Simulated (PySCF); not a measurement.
# C3H6O3Si (SMILES CC(=O)O[SiH2]C=O): what the fields show

```csv
atom,x (Å),y (Å),z (Å)
C,2.1193,-0.0844,-0.2746
C,0.8195,-0.8020,-0.0958
O,0.6854,-1.9220,0.3299
O,-0.2438,-0.0690,-0.4625
Si,-1.7758,-0.8288,-0.2980
C,-2.9888,0.5210,-0.9269
O,-4.1726,0.2882,-0.9556
H,2.9493,-0.7322,0.0271
H,2.1162,0.8363,0.3269
H,2.2322,0.2174,-1.3261
H,-2.0796,-1.1326,1.1236
H,-1.8836,-2.0227,-1.1746
H,-2.5942,1.5204,-1.2657
```

Geometry: PBE0-D3(BJ)/def2-SVP.

These are results of CAM-B3LYP/def2-SVPD, SCF density, gas phase (PySCF 2.14.0), not measurements.

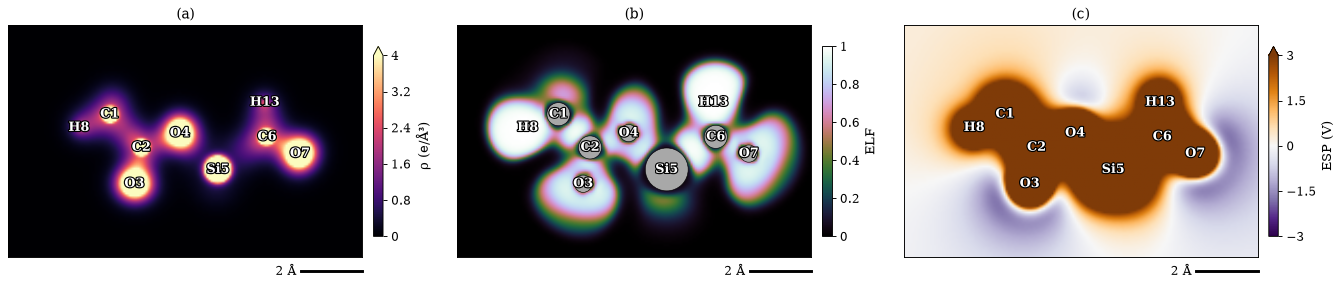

Figure 1. (a) electron density; (b) electron localisation function; (c) molecular electrostatic potential on the plane of atoms O3, C2 and O4. Grey discs cover the atomic cores in the ELF map.

### What do the fields say about this system?

The plane passes through C, O, Si and H nuclei. C–O (1.21 Å): the density is about 3.4 e/Å³ at the midpoint; the ELF peaks at about 0.90 between the atoms (a multiple bond). C–C (1.50 Å): ρ is about 1.8 e/Å³ halfway; the ELF peaks at about 1 between the atoms, as expected for localised, covalent bonding. Si–O (1.72 Å): ρ at the midpoint is about 0.97 e/Å³; the ELF peaks at about 0.90 between the atoms; a shared but strongly polarised pair. C–Si (1.92 Å): the density is about 0.96 e/Å³ at the midpoint; the ELF peaks at about 1 between the atoms; a shared electron pair. C–H (1.10 Å): ρ is about 2 e/Å³ halfway; the ELF climbs to about 1 towards the hydrogen, as it does in any bond to H; an ordinary covalent bond to hydrogen. The ELF also peaks beside O3, O7 and O4, away from the bonds: lone-pair regions. In this plane, outside the dense part of the molecule, the potential is most negative (−1.8 V) near O3.

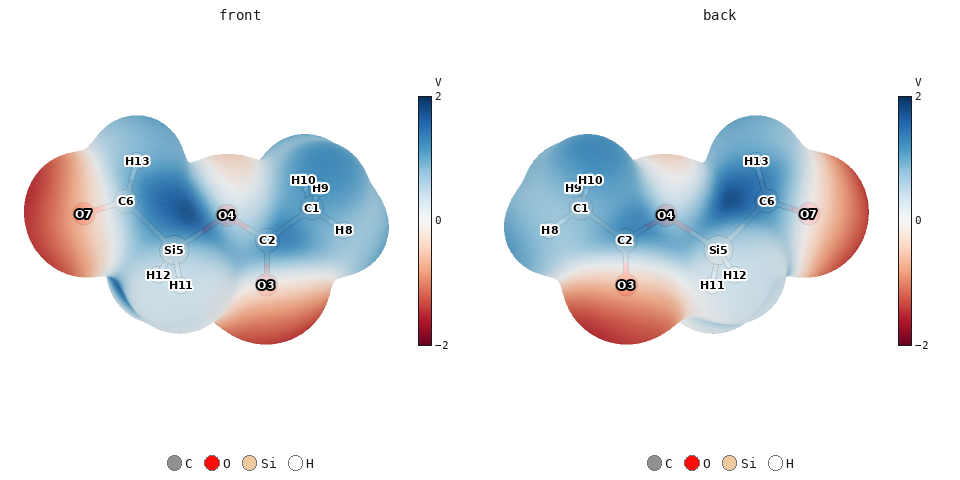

Figure 2. The electrostatic potential painted on the density surface at 0.002 e/bohr³, seen from the front and from behind; red is negative and blue positive.

### Which sites attract a positive test charge, and which a negative one?

A positive charge is drawn to the negative regions and a negative charge to the positive ones. The most negative region (about −1.4 V) lies over O3 and O7, the most positive (about +1.7 V) over Si5.

The TDDFT CAM-B3LYP/def2-SVPD run behind this (13 atoms in its input) needed 2.1 min of wall time on one thread of Arm Neoverse V1, with a peak memory of 1.1 GiB. The host was shared, so the time is rough.
